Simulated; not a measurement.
## Electronic structure of BH$_{5}$N$_{2}$ in real space

```yaml
atoms:
  - { symbol: B, position_ang: [0.1651, -0.2737, 0.1856] }
  - { symbol: H, position_ang: [-0.0111, -0.9669, 1.1639] }
  - { symbol: N, position_ang: [1.4895, 0.0948, -0.1459] }
  - { symbol: H, position_ang: [2.2819, -0.2016, 0.4063] }
  - { symbol: H, position_ang: [1.7434, 0.6692, -0.9405] }
  - { symbol: N, position_ang: [-0.9642, 0.1253, -0.5662] }
  - { symbol: H, position_ang: [-1.9021, -0.1495, -0.3102] }
  - { symbol: H, position_ang: [-0.9255, 0.7024, -1.3976] }
```

All numbers below come from RKS B3LYP-D4/def2-SVP.

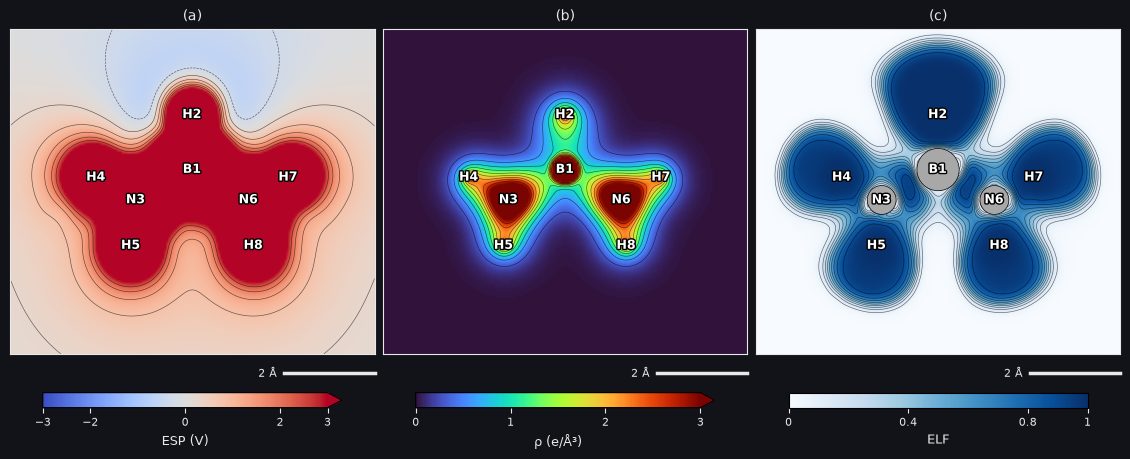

Figure 1. (a) molecular electrostatic potential; (b) electron density; (c) electron localisation function on the molecular plane. Grey discs cover the atomic cores in the ELF map.

Q: Describe what can be read from this map.

A: Atoms in the plane: B, H and N.
B–N (1.41 Å): ρ is about 1.9 e/Å³ halfway; the ELF peaks at about 0.95 between the atoms; a short, strongly polar bond.
N–H (1.01 Å): the density is about 2.8 e/Å³ at the midpoint; the ELF climbs to about 1 towards the hydrogen, as it does in any bond to H; a covalent bond by its length.
B–H (1.21 Å): ρ is about 1.2 e/Å³ halfway; the ELF climbs to about 1 towards the hydrogen (an ordinary covalent bond to hydrogen).
In this plane, outside the dense part of the molecule, the potential is most negative (−0.6 V) near H2.

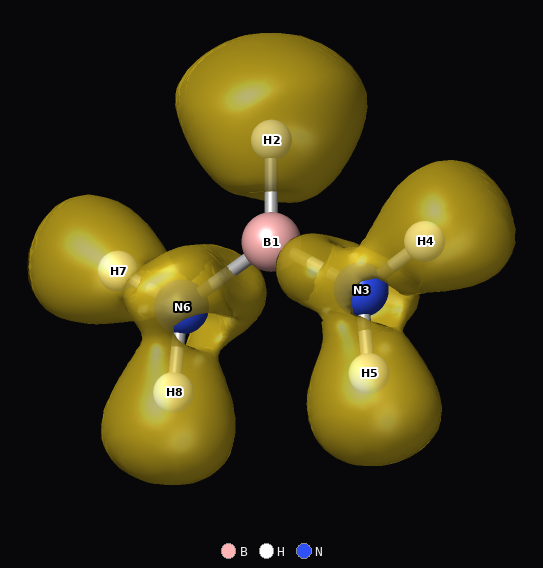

Figure 2. Isosurface of the electron localisation function at 0.8 (yellow), seen at a tilt. Core shells and regions of very low density are left out.

Q: Describe the localisation domains.

A: At this value the surface marks out one region around a hydrogen nucleus and two joined regions spread over several atoms (H, N), in which their bonds and any lone pairs are merged.

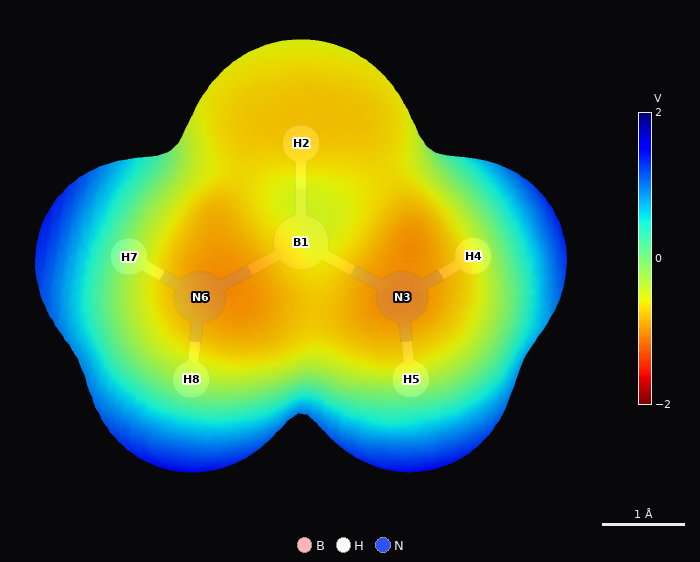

Figure 3. The molecular electrostatic potential painted on the density surface at 0.002 e/bohr³, seen across its widest extent; the colour scale runs from red (negative) to blue (positive).

Q: Which sites attract a positive test charge, and which a negative one?

A: A positive charge is drawn to the negative regions and a negative charge to the positive ones. The most negative region (about −1.0 V) lies over N3 and N6, the most positive (about +1.5 V) over H5 and H8.

The B3LYP-D4/def2-SVP relaxation behind this (8 atoms in its input) took 9.6 s on one thread of Arm Neoverse V1, with a peak memory of 0.1 GiB. Command: `dft run input.yaml --threads 1 --pin off --max-ram 2048MiB --backend cpu --events-out ev --progress --plain --runs-dir out`. The host was shared, and the program was a development build.
